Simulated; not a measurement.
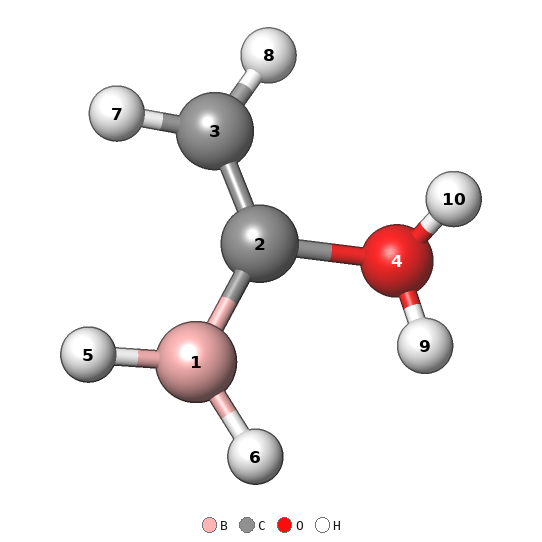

Charge +1, singlet. The computed structure is the end point of a PBE0-D4/def2-TZVP optimisation. No frequency run is at hand to confirm it as a minimum.

List the bonds and their lengths.

```
  bond  length (Å)
 B1–C2       1.533
 B1–H5       1.185
 B1–H6       1.194
 C2–C3       1.322
 C2–O4       1.513
 C3–H7       1.084
 C3–H8       1.086
 O4–H9       0.975
O4–H10       0.974
```

Time and hardware: the PBE0-D4/def2-TZVP run behind this (10 atoms in its input) took 50 s of wall time on 2 threads of AMD EPYC 7B13. The host was shared with other jobs. The program was a development build.
